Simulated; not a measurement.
# Antimonene 4 layers from above and from the side

Antimonene 4 layers; a = 4.066 Å in the plane. This is the relaxed structure, by PBE with D3(BJ) dispersion.

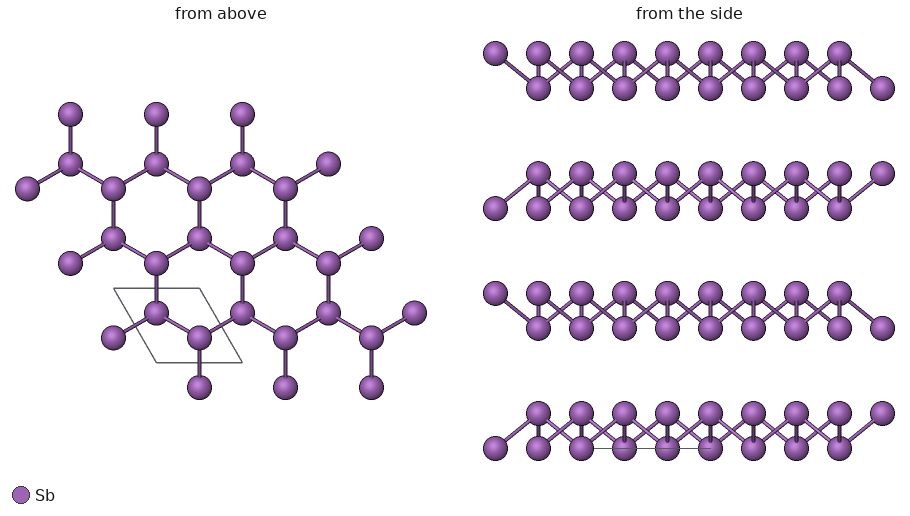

Four layers lie on one another. The gap between them, from the highest nuclei of one to the lowest of the next, measures 4.01 or 4.03 Å, and no bonds cross it. The closest atoms on its two sides are 4.03 Å apart. Each Sb has three Sb neighbours, 2.87 Å away.

The run (cell relaxation, PBE-D3(BJ), Sb, 8 atoms, k-mesh 12×12×1, cutoff 420 eV) took 5.4 min on 4 threads of Intel Xeon Platinum 8375C at 2.90GHz (Ice Lake), shared host.
